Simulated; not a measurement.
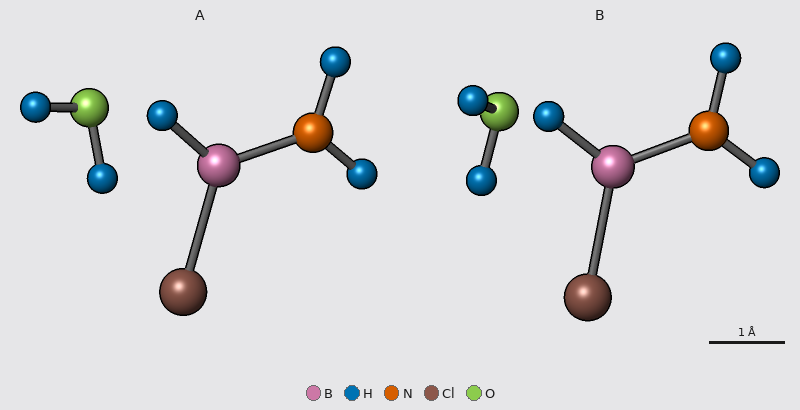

Two geometries of BNH5OCl, drawn at one scale. One is the start of a relaxation, the other its converged end. A ball-and-stick model, seen at a tilt.

All numbers below come from an electronic-structure code, RKS B3LYP-D4/6-31G*. Settings: no spin polarisation; force threshold 0.03 eV/Å; at most 50 steps.

Question: Which one is relaxed?

Answer: Structure A is the relaxed one. The run prepares an end point of a later path (reaction) calculation, from a guessed geometry. An H atom moves most after the best rigid fit: 0.61 Å. Largest moves by element: H 0.61 Å, B 0.18 Å, O 0.16 Å, Cl 0.10 Å, N 0.06 Å. Among the contacts that change: H–O 0.985 → 0.970 Å. After 9 accepted moves (11 points after the start) the energy has fallen by 2.20 kcal/mol. The largest force component goes from 0.8 to 0.03 eV/Å. The line search rejected the trial steps at points 2, 5 of the run. Cost: 31 s on 1 thread of Intel(R) Xeon(R) Platinum 8488C (Sapphire Rapids), with other jobs on the host, peak memory 0.18 GiB.
